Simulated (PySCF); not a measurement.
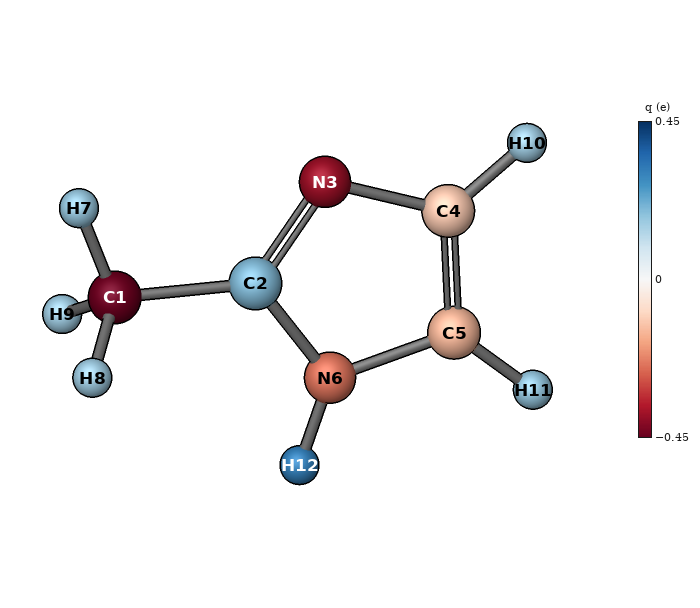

Atoms are coloured by their IAO charges. The computed structure is the end point of a PBE0-D3(BJ)/def2-SVP optimisation. No frequency run is at hand to confirm it as a minimum. Method: PBE0/pcSseg-1 in chloroform (IEF-PCM) (PySCF 2.14.0).

List the IAO charges.

```json
{"atom": "C1", "value (e)": "−0.44"}
{"atom": "C2", "value (e)": "0.20"}
{"atom": "N3", "value (e)": "−0.39"}
{"atom": "C4", "value (e)": "−0.12"}
{"atom": "C5", "value (e)": "−0.15"}
{"atom": "N6", "value (e)": "−0.24"}
{"atom": "H7", "value (e)": "0.17"}
{"atom": "H8", "value (e)": "0.16"}
{"atom": "H9", "value (e)": "0.16"}
{"atom": "H10", "value (e)": "0.16"}
{"atom": "H11", "value (e)": "0.17"}
{"atom": "H12", "value (e)": "0.31"}
```

Timing: the PBE0/pcSseg-1 NMR shielding run behind this (12 atoms in its input) took 14 s of wall time on one thread (processor not recorded).
